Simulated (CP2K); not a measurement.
# C2ClF2O+ (SMILES [O+]#CC(F)(F)Cl): levels of theory compared

Aim: a comparison of 3 runs (GFN2-xTB, PM6, IPEA1-xTB) of C2ClF2O+. 

The calculation is run with CP2K 2026.2.

3 further runs of the same task are left out: 2 that didn't finish, 1 set aside as unsound or not needed.

### Step 1. The structure to begin with

C2ClF2O+ has 6 atoms, charge +1, and is taken as a singlet. As SMILES, `[O+]#CC(F)(F)Cl`. The coordinates come from a GFN2-xTB relaxation.

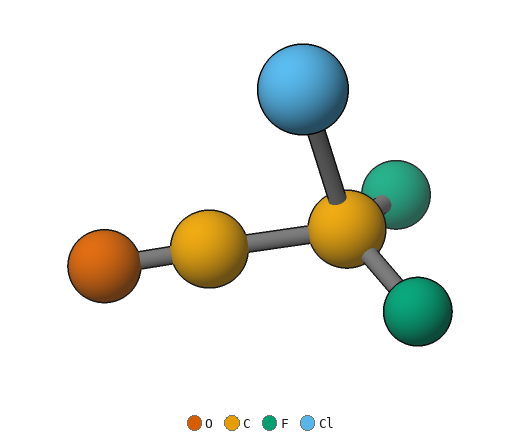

Viewed from a chosen angle; oxygen orange, carbon amber, fluorine teal, chlorine blue.

### Step 2. Energy and forces at GFN2-xTB (run 1)

job.inp

```
&global
  project job
  run_type ENERGY_FORCE
  print_level MEDIUM
&end global

&force_eval
  method QUICKSTEP
  &dft
    charge 1
    # Quickstep
    &qs
      method XTB
      eps_default 1.0E-10
      &xtb
        gfn_type TBLITE
        &tblite
          method GFN2
        &end tblite
        check_atomic_charges F
      &end xtb
    &end qs
    # no periodic images
    &poisson
      periodic NONE
      poisson_solver ANALYTIC
    &end poisson
    # SCF settings
    &scf
      scf_guess ATOMIC
      eps_scf 1.0E-06
      max_scf 150
      added_mos 8
      max_diis 12
      &diagonalization
        algorithm STANDARD
      &end diagonalization
      &mixing
        method DIRECT_P_MIXING
        alpha 0.4
      &end mixing
      &smear ON
        method FERMI_DIRAC
        electronic_temperature [K] 300
      &end smear
    &end scf
    # extra output
    &print
      &moments
        periodic F
        reference COM
        max_moment 1
      &end moments
      &mo ON
        energies T
        occupation_numbers T
        ndigits 6
        &each
          qs_scf 0
        &end each
        add_last NUMERIC
      &end mo
      &hirshfeld OFF
      &end hirshfeld
    &end print
  &end dft
  # structure
  &subsys
    &cell
      abc 12.2 12.6 13.1
      periodic NONE
    &end cell
    &coord
      UNIT bohr
      O      0.2887690    -2.5563648     2.9452704
      C      0.2227609    -1.2641512     1.2718046
      C      0.1747619     0.3908143    -0.9458079
      F     -0.9783868    -0.4404385    -2.9492011
      F      2.2542354     1.5756536    -1.5075668
      Cl    -1.9621404     2.2945055     1.1855008
    &end coord
    &topology
      &center_coordinates
      &end center_coordinates
    &end topology
  &end subsys
  # extra output
  &print
    &forces ON
    &end forces
  &end print
&end force_eval
```

Command:

```sh
$ OMP_NUM_THREADS=1 cp2k.psmp -i job.inp > job.out 2>&1
```

Output:

```text
CP2K| version string:                                       CP2K version 2026.2
[...]
 GLOBAL| Method name                                                        CP2K
[...]
 GLOBAL| Run type                                                   ENERGY_FORCE
[...]
                             - Atoms:                                          6
[...]
                             - Spherical basis functions:                     29
[...]
 Number of electrons:                                                         34
[...]
  *** SCF run converged in    18 steps ***
[...]
  Fermi energy:                                                -0.63976133522060
[...]
 TB_DIPOLE| Moment [Debye]          0.21094716      -1.95455495       2.25497530
 TB_DIPOLE| Derivative [a.u.]       0.00000000       0.00000000       0.00000000
[...]
 ENERGY| Total FORCE_EVAL ( QS ) energy [hartree]            -21.755865301709008
 FORCES| Atomic forces [hartree/bohr]
 FORCES|   Atom     x               y               z               |f|
 FORCES|      1 -5.01727840E-05  2.45648882E-04 -2.54404695E-04   3.57186828E-04
 FORCES|      2 -1.11307338E-05 -1.86119913E-05 -1.16624340E-04   1.18623506E-04
 FORCES|      3  3.33739217E-04 -1.28951074E-06  6.56232734E-04   7.36223423E-04
 FORCES|      4 -7.11842187E-05 -6.65575413E-05 -1.98181828E-04   2.20846409E-04
 FORCES|      5 -2.66877937E-04 -9.72041992E-05 -3.97018726E-05   2.86790391E-04
 FORCES|      6  6.56264565E-05 -6.19856395E-05 -4.73199981E-05   1.01922684E-04
 FORCES| Sum    -3.64020879E-17 -1.49213324E-16 -7.75882180E-18
 FORCES| Total atomic force                                       1.53785329E-16
[...]
```

It took 0.3 s on 1 thread of Arm Neoverse V1, shared host.

### Step 3. The energy at PM6 (run 2)

calc.inp

```
&GLOBAL
    PROJECT_NAME calc
    RUN_TYPE ENERGY
    PRINT_LEVEL MEDIUM
&END

&FORCE_EVAL
    METHOD QS
    &DFT
        CHARGE 1
        &QS
            METHOD PM6
            EPS_DEFAULT 1.0E-10
            &SE
                &COULOMB
                    CUTOFF [angstrom] 50
                    RC_RANGE [angstrom] 0
                &END
                &EXCHANGE
                    CUTOFF [angstrom] 50
                    RC_RANGE [angstrom] 0
                &END
            &END
        &END
        &POISSON
            PERIODIC NONE
            POISSON_SOLVER ANALYTIC
        &END
        &SCF
            SCF_GUESS ATOMIC
            EPS_SCF 1.0E-07
            MAX_SCF 40
            &OT
                MINIMIZER DIIS
                PRECONDITIONER FULL_ALL
            &END
            &OUTER_SCF
                EPS_SCF 1.0E-07
                MAX_SCF 5
            &END
        &END
        &PRINT
            &MOMENTS
                PERIODIC F
                REFERENCE COM
                MAX_MOMENT 1
            &END
            &MO_CUBES
                NLUMO 3
                NHOMO -1
                WRITE_CUBE F
            &END
            &HIRSHFELD OFF
            &END
        &END
    &END
    &SUBSYS
        &CELL
            ABC 18.2 18.6 19.1
            PERIODIC NONE
        &END
        &COORD
            O      0.152810    -1.352770     1.558570
            C      0.117880    -0.668960     0.673010
            C      0.092480     0.206810    -0.500500
            F     -0.517740    -0.233070    -1.560650
            F      1.192890     0.833800    -0.797770
            Cl    -1.038320     1.214200     0.627340
        &END
        &TOPOLOGY
            &CENTER_COORDINATES
            &END
        &END
    &END
&END
```

Command:

```sh
$ OMP_NUM_THREADS=1 cp2k.psmp calc.inp > calc.out
```

Output:

```text
CP2K| version string:                                       CP2K version 2026.2
[...]
 GLOBAL| Method name                                                        CP2K
[...]
 GLOBAL| Run type                                                         ENERGY
[...]
                             - Atoms:                                          6
[...]
                             - Spherical basis functions:                     29
[...]
 Number of electrons:                                                         34
[...]
     1 OT DIIS     0.15E+00    0.0     0.30151007       -57.8391433845 -5.78E+01
[...]
    11 OT DIIS     0.15E+00    0.0     0.00000007       -63.3089327849 -2.36E-12
  *** SCF run converged in    11 steps ***
  Core-core repulsion energy [eV]:                           2916.48746729167306
  Core Hamiltonian energy [eV]:                             -2787.78570872450064
  Two-electron integral energy [eV]:                        -3702.85086025314604
  Electronic energy [eV]:                                   -4639.21113885107388
  Total energy [eV]:                                        -1722.72367155940060
  Atomic reference energy [eV]:                              1727.05404786310237
  Heat of formation [kcal/mol]:                                99.86085779359279
[...]
 SE_DIPOLE| Moment [Debye]         -0.96669648       3.13853942      -2.22353079
 SE_DIPOLE| Derivative [a.u.]       0.00000000       0.00000000       0.00000000
 *** WARNING in qs_scf_post_se.F:140 :: Printing of MO cube files not ***
 *** implemented for Semi-Empirical method.                           ***
 ENERGY| Total FORCE_EVAL ( QS ) energy [hartree]            -63.308932784920771
[...]
```

Wall time 0.72 s (1 thread of Arm Neoverse V1, shared host).

### Step 4. The energy at IPEA1-xTB (run 3)

calc.inp

```
&FORCE_EVAL
   METHOD QS
   &DFT
      CHARGE 1
      &QS
         METHOD XTB
         EPS_DEFAULT 1.0E-10
         &XTB
            GFN_TYPE TBLITE
            &TBLITE
               METHOD IPEA1
            &END
            CHECK_ATOMIC_CHARGES F
         &END
      &END
      ! isolated system
      &POISSON
         PERIODIC NONE
         POISSON_SOLVER ANALYTIC
      &END
      &SCF
         SCF_GUESS ATOMIC
         EPS_SCF 1.0E-06
         MAX_SCF 150
         ADDED_MOS 2
         &DIAGONALIZATION
            ALGORITHM STANDARD
         &END
         &MIXING
            METHOD DIRECT_P_MIXING
            ALPHA 0.4
         &END
      &END
      &PRINT
         &MOMENTS
            PERIODIC F
            REFERENCE COM
            MAX_MOMENT 1
         &END
         &MO ON
            ENERGIES T
            OCCUPATION_NUMBERS T
            NDIGITS 6
            &EACH
               QS_SCF 0
            &END
            ADD_LAST NUMERIC
         &END
         &HIRSHFELD OFF
         &END
      &END
   &END
   &SUBSYS
      &CELL
         ABC 10.2 10.6 11.1
         PERIODIC NONE
      &END
      &COORD
         O      0.152810    -1.352770     1.558570
         C      0.117880    -0.668960     0.673010
         C      0.092480     0.206810    -0.500500
         F     -0.517740    -0.233070    -1.560650
         F      1.192890     0.833800    -0.797770
         Cl    -1.038320     1.214200     0.627340
      &END
      &TOPOLOGY
         &CENTER_COORDINATES
         &END
      &END
   &END
&END

&GLOBAL
   PROJECT calc
   RUN_TYPE ENERGY
   PRINT_LEVEL MEDIUM
&END
```

Command:

```sh
$ OMP_NUM_THREADS=1 cp2k.psmp -i calc.inp -o calc.out
```

Output:

```text
CP2K| version string:                                       CP2K version 2026.2
[...]
 GLOBAL| Method name                                                        CP2K
[...]
 GLOBAL| Run type                                                         ENERGY
[...]
                             - Atoms:                                          6
[...]
                             - Spherical basis functions:                     34
[...]
 Number of electrons:                                                         34
[...]
  *** SCF run converged in    19 steps ***
[...]
  Fermi energy:                                                -0.58115463577231
[...]
 TB_DIPOLE| Moment [Debye]          0.27018021      -1.60234910       1.62821611
 TB_DIPOLE| Derivative [a.u.]       0.00000000       0.00000000       0.00000000
[...]
 ENERGY| Total FORCE_EVAL ( QS ) energy [hartree]            -24.137189652458908
[...]
```

It took 0.3 s on 1 thread of Arm Neoverse V1, shared host.

### Step 5. Overview of the runs

| run | level | task | SCF convergence threshold | energy (Eh) | HOMO energy (eV) | LUMO energy (eV) | HOMO–LUMO gap (eV) | wall time |
| --- | --- | --- | --- | --- | --- | --- | --- | --- |
| 1 | GFN2-xTB | gradient | 1e-06 | -21.755865 | -19.68 | -16.53 | 3.14 | 0.3 s |
| 2 | PM6 | energy | 1e-07 | -63.308933 | – | – | – | 0.72 s |
| 3 | IPEA1-xTB | energy | 1e-06 | -24.137190 | -19.08 | -14.94 | 4.14 | 0.3 s |

### Step 6. Summary of results

| quantity | value |
| --- | --- |
| run 3: total energy | -24.13719 Eh |
| run 3: HOMO energy | -19.08 eV |
| run 3: LUMO energy | -14.94 eV |
| run 3: HOMO–LUMO gap | 4.14 eV |

**Reading.** Force-field and semi-empirical energies have zeros of their own, so their totals don't compare. All runs together took 1.3 s, the longest 0.72 s.
